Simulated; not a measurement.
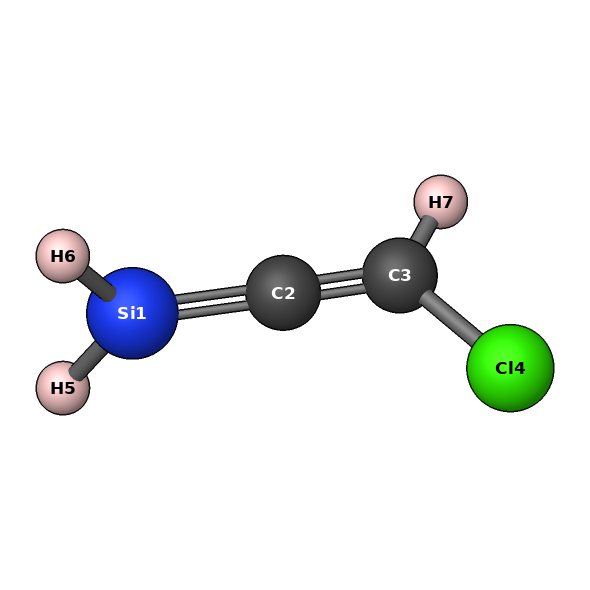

The questions are on Mulliken charges. Computed geometry: PBE0-D4/def2-TZVP optimisation. No frequency run is at hand to confirm it as a minimum. Properties computed with RKS PBE0-D4/def2-TZVP.

**Which atom carries the highest charge (most positive or least negative)?**

Si1 (0.17 e).

**And the lowest?**

C2 (−0.20 e).

Give the Mulliken charges atom by atom.

| atom | value (e) |
| --- | --- |
| Si1 | 0.17 |
| C2 | −0.20 |
| C3 | −0.09 |
| Cl4 | −0.08 |
| H5 | 0.02 |
| H6 | 0.02 |
| H7 | 0.16 |

Mulliken values depend strongly on the basis set and can even reverse the polarity of a bond.

Timing: the PBE0-D4/def2-TZVP relaxation behind this (7 atoms in its input) took 32 s on 2 threads of AMD EPYC 7B13. The host was shared with other jobs. The program was a development build.
